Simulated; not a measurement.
# Where the states of liquid 62SiO₂-17Al₂O₃-10MgO-10Na₂O (mol %) at 2000 K lie

Liquid 62SiO₂-17Al₂O₃-10MgO-10Na₂O (mol %) at 2000 K. The cell, 94 atoms, is a snapshot of molecular dynamics with a classical force field. Computed with PBE (a plane-wave cutoff of 420 eV and the Γ point alone). The curves show what each element contributes.

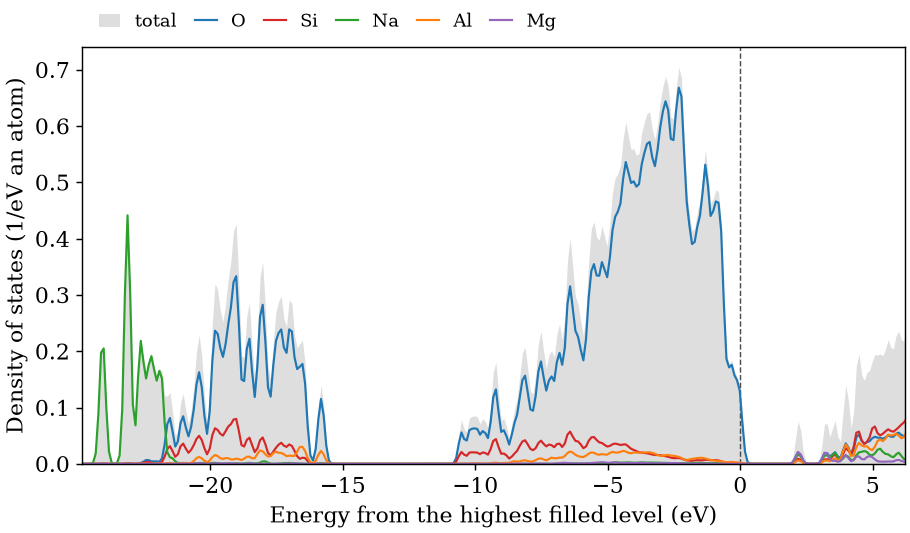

The gap between the highest filled and the lowest empty level is 2.2 eV. Only the Γ point was run; other k-points may narrow this a little. The uppermost 1.5 eV of filled states are almost all O p. The coloured curves come from projections on atomic orbitals, which miss part of the empty states. The lone peak at 2.2 eV is a single level: the Γ point catches only the bottom of that band, and more k-points would fill the empty stretch above it. Gaps from PBE are as a rule too small. This cell is one sample of the disorder; single levels at the edges of the gap, and with them its width, differ from sample to sample.

Measured cost: 20 s on 4 threads of Intel Xeon Platinum 8375C at 2.90GHz (Ice Lake), shared host (SCF and DOS, PBE, Na6Mg3Al10Si18O57, 94 atoms, k-mesh 1×1×1, cutoff 420 eV).
